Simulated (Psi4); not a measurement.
**Run report: AlO, single-point calculation**

- system: AlO, multiplicity 2
- method: BP86/def2-SVP, UKS (Psi4 1.11)

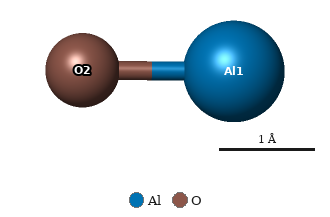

*The input geometry (ball-and-stick view, seen on its broad side; atoms are numbered from 1 in the order of the input). Sticks mark near contacts.*

Bond lengths as drawn: Al–O 1.60 Å.

## Key numbers

```json
{"quantity": "outcome", "value": "converged"}
{"quantity": "total energy", "value": "−317.492460 hartree"}
{"quantity": "basis functions", "value": "32"}
{"quantity": "⟨S²⟩", "value": "0.753"}
{"quantity": "dipole moment", "value": "3.42 D"}
{"quantity": "hardware", "value": "1 thread of Intel Xeon (Granite Rapids), 32 GiB of memory available, shared host"}
{"quantity": "wall time", "value": "1.6 s"}
{"quantity": "peak memory", "value": "0.23 GiB"}
```

## The input (run.py)
```python
import psi4

psi4.set_memory(1600000000)
psi4.set_num_threads(1)
psi4.set_output_file('psi4.out', False)

mol = psi4.geometry("""
0 2
Al     1.31657219    -1.59001556     1.00627916
O      3.04567160    -3.67797396     2.32833156
units au
symmetry c1
""")

psi4.set_options({
    'basis': 'def2-SVP',
    'reference': 'uks',
})

E, wfn = psi4.energy('bp86', molecule=mol, return_wfn=True)
print(f'bp86 energy: {E:.10f} Eh')
```

Launch command:
```bash
python run.py
```

## What the program printed
```
Psi4 1.11 release

   => Loading Basis Set <=

    Name: DEF2-SVP
    Role: ORBITAL
    Keyword: BASIS

         ---------------------------------------------------------
                                   SCF
                              UKS Reference
                        1 Threads,   1525 MiB Core
         ---------------------------------------------------------

  ==> Geometry <==

    Molecular point group: c1
    Full point group: C_inf_v

    Geometry (in Bohr), charge = 0, multiplicity = 2:

       Center              X                  Y                   Z               Mass
    ------------   -----------------  -----------------  -----------------  -----------------
         AL           0.000000000000    -0.000000000000     1.122547410864    26.981538530000
         O           -0.000000000000     0.000000000000    -1.893605370104    15.994914619570

  Running in c1 symmetry.

  Rotational constants: A = ************  B =      0.65898  C =      0.65898 [cm^-1]
  Rotational constants: A = ************  B =  19755.59865  C =  19755.59865 [MHz]
  Nuclear repulsion =   34.481011922292517

  Charge       = 0
  Multiplicity = 2
  Electrons    = 21
  Nalpha       = 11
  Nbeta        = 10

  ==> Algorithm <==

  SCF Algorithm Type is DF.
  DIIS enabled.
  MOM disabled.
  Fractional occupation disabled.
  Guess Type is SAD.
  Energy threshold   = 1.00e-06
  Density threshold  = 1.00e-06
  Integral threshold = 1.00e-12

  ==> Primary Basis <==

  Basis Set: DEF2-SVP
    Blend: DEF2-SVP
    Number of shells: 14
    Number of basis functions: 32
    Number of Cartesian functions: 34
    Spherical Harmonics?: true
    Max angular momentum: 2

  ==> DFT Potential <==

   => LibXC <=

    Version 7.1.2

   => Composite Functional: BP86 <=

    BP86 GGA Exchange-Correlation Functional

    Deriv               =              1
    GGA                 =           TRUE
    Meta                =          FALSE

    Exchange Hybrid     =          FALSE
    MP2 Hybrid          =          FALSE

   => Exchange Functionals <=

    1.0000     XC_GGA_X_B88

   => Correlation Functionals <=

    1.0000     XC_GGA_C_P86

   => LibXC Density Thresholds  <==

    XC_GGA_C_P86:  1.00E-15
    XC_GGA_X_B88:  1.00E-15

   => Molecular Quadrature <=

    Radial Scheme          =       TREUTLER
    Pruning Scheme         =           NONE
    Nuclear Scheme         =       TREUTLER

    Blocking Scheme        =         OCTREE
    BS radius alpha        =              1
    Pruning alpha          =              1
    Radial Points          =             75
    Spherical Points       =            302
    Total Points           =          43416
    Total Blocks           =            412
    Max Points             =            256
    Max Functions          =             32
    Weights Tolerance      =       1.00E-15

   => Loading Basis Set <=

    Name: (DEF2-SVP AUX)
    Role: JKFIT
    Keyword: DF_BASIS_SCF

  ==> Integral Setup <==

  DFHelper Memory: AOs need 0.002 GiB; user supplied 1.081 GiB.
  SCF_SUBTYPE=INCORE selected. In-core MEM_DF algorithm will be used.
  Using in-core AOs.

  ==> MemDFJK: Density-Fitted J/K Matrices <==

    J tasked:                   Yes
    K tasked:                    No
    wK tasked:                   No
    Memory [MiB]:              1107
    Algorithm:                 Core
    Schwarz Cutoff:           1E-12
    Mask sparsity (%):       0.1953
    Fitting Condition:        1E-10

   => Auxiliary Basis Set <=

  Basis Set: (DEF2-SVP AUX)
    Blend: DEF2-UNIVERSAL-JKFIT
    Number of shells: 63
    Number of basis functions: 205
    Number of Cartesian functions: 248
    Spherical Harmonics?: true
    Max angular momentum: 4

  Cached 100.0% of DFT collocation blocks in 0.036 [GiB].

  Minimum eigenvalue in the overlap matrix is 2.2166663846E-02.
  Reciprocal condition number of the overlap matrix is 7.1193068310E-03.
    Using symmetric orthogonalization.

  ==> Pre-Iterations <==

  SCF Guess: Superposition of Atomic Densities via on-the-fly atomic UHF (no occupation information).

   -------------------------
    Irrep   Nso     Nmo
   -------------------------
     A         32      32
   -------------------------
    Total      32      32
   -------------------------

  ==> Iterations <==

                           Total Energy        Delta E     RMS |[F,P]|

   @DF-UKS iter SAD:  -317.01805641163457   -3.17018e+02   0.00000e+00
   @DF-UKS iter   1:  -317.00142762571238    1.66288e-02   3.13477e-02 ADIIS/DIIS
   @DF-UKS iter   2:  -309.43484098333863    7.56659e+00   7.54999e-02 ADIIS/DIIS
   @DF-UKS iter   3:  -317.11230150010311   -7.67746e+00   2.98543e-02 ADIIS/DIIS
   @DF-UKS iter   4:  -317.44671757178872   -3.34416e-01   9.68881e-03 ADIIS/DIIS
   @DF-UKS iter   5:  -317.47891818673673   -3.22006e-02   4.57519e-03 ADIIS/DIIS
   @DF-UKS iter   6:  -317.49162813684865   -1.27100e-02   1.23018e-03 ADIIS/DIIS
   @DF-UKS iter   7:  -317.49244142865223   -8.13292e-04   1.68493e-04 ADIIS/DIIS
   @DF-UKS iter   8:  -317.49245750017911   -1.60715e-05   5.55231e-05 DIIS
   @DF-UKS iter   9:  -317.49245979833114   -2.29815e-06   1.21443e-05 DIIS
   @DF-UKS iter  10:  -317.49245989328773   -9.49566e-08   7.88295e-06 DIIS
   @DF-UKS iter  11:  -317.49245992650748   -3.32197e-08   1.01858e-06 DIIS
   @DF-UKS iter  12:  -317.49245992697462   -4.67139e-10   3.48093e-07 DIIS
  Energy and wave function converged.

  ==> Post-Iterations <==

   Electrons on quadrature grid:
      Nalpha   =   11.0000047207 ; deviation = 4.721e-06
      Nbeta    =   10.0000049045 ; deviation = 4.905e-06
      Ntotal   =   21.0000096252 ; deviation = 9.625e-06

   @Spin Contamination Metric:   2.961267327E-03
   @S^2 Expected:                7.500000000E-01
   @S^2 Observed:                7.529612673E-01
   @S   Expected:                5.000000000E-01
   @S   Observed:                5.000000000E-01

    Orbital Energies [Eh]
    ---------------------

    Alpha Occupied:

       1A    -55.436447     2A    -18.748389     3A     -3.961242
       4A     -2.567208     5A     -2.567208     6A     -2.565985
       7A     -0.794505     8A     -0.326432     9A     -0.248992
      10A     -0.248992    11A     -0.239839

    Alpha Virtual:

      12A     -0.072157    13A     -0.072157    14A      0.019092
      15A      0.090994    16A      0.270499    17A      0.270499
      18A      0.328742    19A      0.369572    20A      0.369573
      21A      0.443255    22A      0.443255    23A      0.758581
      24A      0.982951    25A      0.982951    26A      0.996358
      27A      1.194486    28A      2.581285    29A      2.581329
      30A      2.672451    31A      2.672451    32A      3.052735

    Beta Occupied:

       1A    -55.434573     2A    -18.740005     3A     -3.958654
       4A     -2.565174     5A     -2.565174     6A     -2.561013
       7A     -0.774334     8A     -0.292375     9A     -0.241769
      10A     -0.241769

    Beta Virtual:

      11A     -0.194720    12A     -0.050198    13A     -0.050198
      14A      0.035351    15A      0.110167    16A      0.286421
      17A      0.286421    18A      0.361342    19A      0.388813
      20A      0.388813    21A      0.468304    22A      0.468304
      23A      0.778044    24A      0.990630    25A      0.990630
      26A      1.030280    27A      1.207740    28A      2.585201
      29A      2.585244    30A      2.699987    31A      2.699987
      32A      3.086615

    Final Occupation by Irrep:
              A
    DOCC [    10 ]
    SOCC [     1 ]
    NA   [    11 ]
    NB   [    10 ]

  @DF-UKS Final Energy:  -317.49245992697462

   => Energetics <=

    Nuclear Repulsion Energy =             34.4810119222925167
    One-Electron Energy =                -509.4630566247896013
    Two-Electron Energy =                 184.7021793909395910
    DFT Exchange-Correlation Energy =     -27.2125946154170961
    Empirical Dispersion Energy =           0.0000000000000000
    VV10 Nonlocal Energy =                  0.0000000000000000
    Total Energy =                       -317.4924599269746182

  UHF NO Occupations:
  HONO-2 :    9  A 1.9999154
  HONO-1 :   10  A 1.9987358
  HONO-0 :   11  A 1.0000000
  LUNO+0 :   12  A 0.0012642
  LUNO+1 :   13  A 0.0000846
  LUNO+2 :   14  A 0.0000846
  LUNO+3 :   15  A 0.0000472

Computation Completed

Properties will be evaluated at   0.000000,   0.000000,   0.000000 [a0]

Properties computed using the SCF density matrix

 Multipole Moments:

 ------------------------------------------------------------------------------------
     Multipole            Electronic (a.u.)      Nuclear  (a.u.)        Total (a.u.)
 ------------------------------------------------------------------------------------

 L = 1.  Multiply by 2.5417464519 to convert [e a0] to [Debye]
 Dipole X            :          0.0000000           -0.0000000            0.0000000
 Dipole Y            :          0.0000000            0.0000000            0.0000000
 Dipole Z            :          1.8999768           -0.5557266            1.3442502
 Magnitude           :                                                    1.3442502

 ------------------------------------------------------------------------------------

	total time  =          1 seconds =       0.02 minutes
```

## Standard output
```
bp86 energy: -317.4924599270 Eh
```
